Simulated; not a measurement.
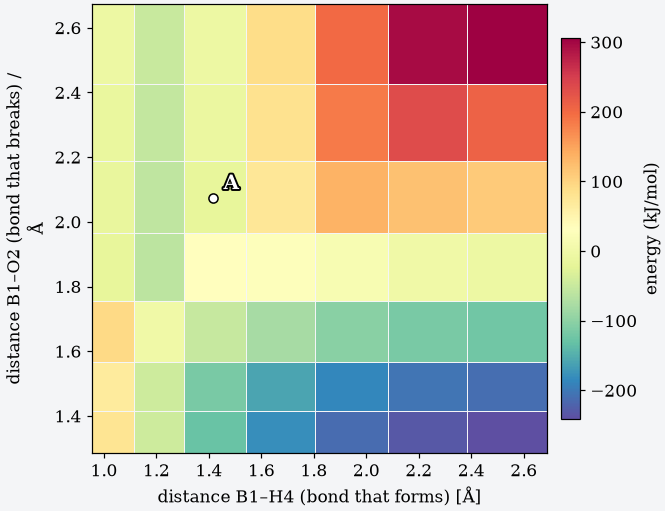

The reacting system CH₃BF₂O (fragments CH₃BF₂O where the first distance is long, BF₂H + CH₂O where the second is long). First axis: distance B1–H4 (bond that forms). Second axis: distance B1–O2 (bond that breaks). Relaxed at each point: all other coordinates. The scan uses a 7 × 7 grid. Points are written as (first, second). Energies are in kJ/mol, from a guessed transition structure relaxed with its forming and breaking bonds held. Energies and slopes of some neighbouring points disagree (a jump in structure or state, or too coarse a mesh). The reference is spin-restricted, so regions where a bond is pulled apart into radicals lie too high. These are results of RKS r2SCAN0-D4/def2-SVP, not measurements.

Drawn: one coloured cell a grid point, the point A.

Is A at rest? If not, where is it pushed?

Answer. A, at (1.415 Å, 2.073 Å), is not a stationary point. The computed force is 310 kJ/mol for each Å towards smaller values of the first coordinate and 27 kJ/mol for each Å towards smaller values of the second coordinate.

The run behind this (8 atoms in its input) took 29 min of wall time on one thread of Arm Neoverse V2. The command was `dft run input.yaml --threads 1 --pin off --max-ram 2560MiB --backend cpu --events-out ev --progress --plain --runs-dir out`. The host was shared with other jobs. The program was a development build.
